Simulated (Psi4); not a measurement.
# C3H2O (propiolaldehyde) at MP2/aug-cc-pVTZ (density fitting, density fitting for correlation, sweep point 11)

Aim: the vertical singlet–triplet gap of C3H2O (propiolaldehyde) at MP2/aug-cc-pVTZ (density fitting, density fitting for correlation, sweep point 11), from 2 runs. The job is set up through a Python script.

The results are computed with Psi4 1.11.

### Step 1. The system as given

The species is C3H2O (6 atoms), meant as a singlet with charge 0. SMILES: `C#CC=O`. Geometry: relaxed at PBE0-D4/def2-TZVP.

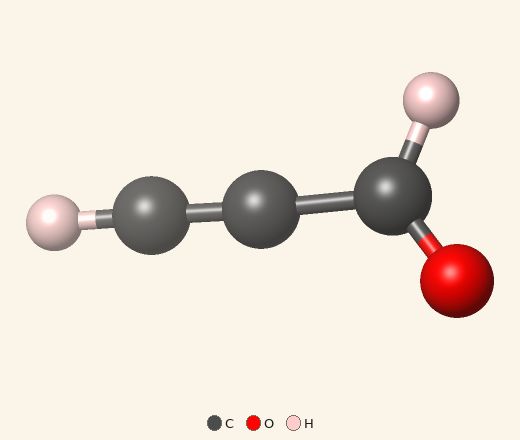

Viewed from a chosen angle; carbon dark grey, oxygen red, hydrogen pink.

### Step 2. The energy at MP2/aug-cc-pVTZ (density fitting, density fitting for correlation, sweep point 11)

calc.py

```python
import psi4

psi4.set_memory(1600000000)
psi4.set_num_threads(1)
psi4.set_output_file('output.dat', False)

mol = psi4.geometry("""
0 1
C     -0.362100     1.068300    -1.031800
C     -0.096200     0.205600    -0.238600
C      0.272800    -0.794900     0.734400
O     -0.319100    -1.829900     0.889400
H     -0.613300     1.822400    -1.741500
H      1.160000    -0.535700     1.342000
symmetry c1
""")

psi4.set_options(dict(puream=True, scf_type='df', num_frozen_docc=4))

result = psi4.energy("mp2/aug-cc-pVTZ", molecule=mol)
print('E =', round(result, 9))
```

Run with:

```
$ python calc.py
```

output.dat:

```text
[...]
  Running in c1 symmetry.
[...]
  Nuclear repulsion =   89.271270824397206
[...]
  Multiplicity = 1
[...]
  Nalpha       = 14
  Nbeta        = 14
[...]
    Number of basis functions: 230
[...]
   @DF-RHF iter   1:  -189.51864540985187   -1.12143e+00   1.99646e-03 DIIS/ADIIS
[...]
   @DF-RHF iter  13:  -189.61290153903673   -1.11555e-10   5.48760e-09 DIIS
[...]
    Orbital Energies [Eh]
    ---------------------
    Doubly Occupied:
       1A    -20.582963     2A    -11.368781     3A    -11.274484
       4A    -11.262531     5A     -1.420740     6A     -1.074607
       7A     -0.919881     8A     -0.760294     9A     -0.717567
      10A     -0.670291    11A     -0.567481    12A     -0.465760
      13A     -0.433892    14A     -0.427997
[...]
  @DF-RHF Final Energy:  -189.61290153903673
   => Energetics <=
    Nuclear Repulsion Energy =             89.2712708243972060
    One-Electron Energy =                -433.8738082682109507
    Two-Electron Energy =                 154.9896359047770034
    Total Energy =                       -189.6129015390367272
[...]
 Multipole Moments:
 ------------------------------------------------------------------------------------
     Multipole            Electronic (a.u.)      Nuclear  (a.u.)        Total (a.u.)
 ------------------------------------------------------------------------------------
 L = 1.  Multiply by 2.5417464519 to convert [e a0] to [Debye]
 Dipole X            :         -0.2815704            0.7469126            0.4653422
 Dipole Y            :         -0.8278709            1.9709284            1.1430575
 Dipole Z            :          0.2916394           -0.6274852           -0.3358458
 Magnitude           :                                                    1.2790294
[...]
```

On the terminal:

```text
E = -190.30599882
```

Wall time 5.1 s (1 thread of Intel Xeon Platinum 8488C (Sapphire Rapids), shared host); peak memory 0.47 GiB.

### Step 3. The triplet

run.py

```python
import psi4

psi4.set_memory(1600000000)
psi4.set_num_threads(1)
psi4.core.set_output_file('run.log', False)

mol = psi4.geometry("""
0 3
C     -0.362100     1.068300    -1.031800
C     -0.096200     0.205600    -0.238600
C      0.272800    -0.794900     0.734400
O     -0.319100    -1.829900     0.889400
H     -0.613300     1.822400    -1.741500
H      1.160000    -0.535700     1.342000
symmetry c1
""")

psi4.set_options(dict(basis='aug-cc-pVTZ', reference='uhf', puream=True, scf_type='df', num_frozen_docc=4, maxiter=100))

result = psi4.energy("mp2", molecule=mol)
print(f'mp2 energy: {result:.10f} Eh')
for k, v in sorted(psi4.core.scalar_variables().items()):
    print(f'{k:45s} {v:18.10f}')
```

Run with:

```
$ python run.py
```

run.log:

```text
[...]
  Running in c1 symmetry.
[...]
  Nuclear repulsion =   89.271270824397206
[...]
  Multiplicity = 3
[...]
  Nalpha       = 15
  Nbeta        = 13
[...]
    Number of basis functions: 230
[...]
   @DF-UHF iter   1:  -189.36730510389171   -9.70088e-01   1.86400e-03 ADIIS/DIIS
[...]
   @DF-UHF iter  21:  -189.52780743450305   -1.99520e-11   7.37508e-09 DIIS
[...]
   @S^2 Observed:                2.134725076E+00
[...]
    Orbital Energies [Eh]
    ---------------------
    Alpha Occupied:
       1A    -20.689827     2A    -11.315735     3A    -11.246328
       4A    -11.242456     5A     -1.549186     6A     -1.059692
       7A     -0.949172     8A     -0.814468     9A     -0.753970
      10A     -0.723817    11A     -0.711222    12A     -0.574124
      13A     -0.463653    14A     -0.416339    15A     -0.306871
    Alpha Virtual:
      16A      0.029548    17A      0.034200    18A      0.069491
      19A      0.078431    20A      0.079784    21A      0.092493
      22A      0.101960    23A      0.112780    24A      0.130079
      25A      0.135664    26A      0.138981    27A      0.144325
[...]
  @DF-UHF Final Energy:  -189.52780743450305
   => Energetics <=
    Nuclear Repulsion Energy =             89.2712708243972060
    One-Electron Energy =                -433.5658046781937855
    Two-Electron Energy =                 154.7667264192935193
    Total Energy =                       -189.5278074345030461
  UHF NO Occupations:
  HONO-2 :   13  A 1.9570184
  HONO-1 :   14  A 1.0000000
[...]
 Multipole Moments:
 ------------------------------------------------------------------------------------
     Multipole            Electronic (a.u.)      Nuclear  (a.u.)        Total (a.u.)
 ------------------------------------------------------------------------------------
 L = 1.  Multiply by 2.5417464519 to convert [e a0] to [Debye]
 Dipole X            :         -0.4785534            0.7469126            0.2683592
 Dipole Y            :         -1.7423224            1.9709284            0.2286060
 Dipole Z            :          0.7137151           -0.6274852            0.0862300
 Magnitude           :                                                    0.3629228
[...]
```

The script printed:

```text
mp2 energy: -190.1507500957 Eh
CURRENT CORRELATION ENERGY                         -0.6229426612
CURRENT ENERGY                                   -190.1507500957
CURRENT REFERENCE ENERGY                         -189.5278074345
CUSTOM SCS-MP2 CORRELATION ENERGY                  -0.6116171438
CUSTOM SCS-MP2 TOTAL ENERGY                      -190.1394245783
DD SOLVATION ENERGY                                 0.0000000000
HF KINETIC ENERGY                                 189.6286631253
HF POTENTIAL ENERGY                              -379.1564705598
HF TOTAL ENERGY                                  -189.5278074345
HF VIRIAL RATIO                                     1.9994681411
MP2 CORRELATION ENERGY                             -0.6229426612
MP2 DOUBLES ENERGY                                 -0.6229426612
MP2 OPPOSITE-SPIN CORRELATION ENERGY               -0.4661187578
MP2 SAME-SPIN CORRELATION ENERGY                   -0.1568239035
MP2 SINGLES ENERGY                                 -0.0000000000
MP2 TOTAL ENERGY                                 -190.1507500957
NUCLEAR REPULSION ENERGY                           89.2712708244
ONE-ELECTRON ENERGY                              -433.5658046782
PCM POLARIZATION ENERGY                             0.0000000000
PE ENERGY                                           0.0000000000
SCF ITERATION ENERGY                             -189.5278074345
SCF ITERATIONS                                     21.0000000000
SCF TOTAL ENERGY                                 -189.5278074345
SCS-MP2 CORRELATION ENERGY                         -0.6116171438
SCS-MP2 TOTAL ENERGY                             -190.1394245783
TWO-ELECTRON ENERGY                               154.7667264193
```

Wall time 8.4 s (1 thread of Intel Xeon Platinum 8488C (Sapphire Rapids), shared host); peak memory 0.47 GiB.

### Step 4. Summary of results

At MP2/aug-cc-pVTZ (density fitting, density fitting for correlation, sweep point 11), 4 core orbitals frozen:

```
                                                           quantity          value
                                              singlet: total energy  -190.30600 Eh
                       singlet: HOMO energy (Hartree–Fock orbitals)      -11.65 eV
                       singlet: LUMO energy (Hartree–Fock orbitals)        0.67 eV
                     singlet: HOMO–LUMO gap (Hartree–Fock orbitals)       12.32 eV
               singlet: correlation energy (4 core orbitals frozen)     -693.1 mEh
                                              triplet: total energy  -190.15075 Eh
triplet: HOMO energy (Hartree–Fock orbitals) (highest over α and β)       -8.35 eV
 triplet: LUMO energy (Hartree–Fock orbitals) (lowest over α and β)        0.74 eV
               triplet: correlation energy (4 core orbitals frozen)     -622.9 mEh
                         triplet: ⟨S²⟩ of the reference determinant          2.135
                   vertical energy of the triplet above the singlet       4.225 eV
```

In words: At this shape the triplet lies 4.22 eV (97 kcal/mol) above the singlet. ⟨S²⟩ (triplet) is 2.13 where a pure triplet has 2.00: the reference is spin-contaminated.
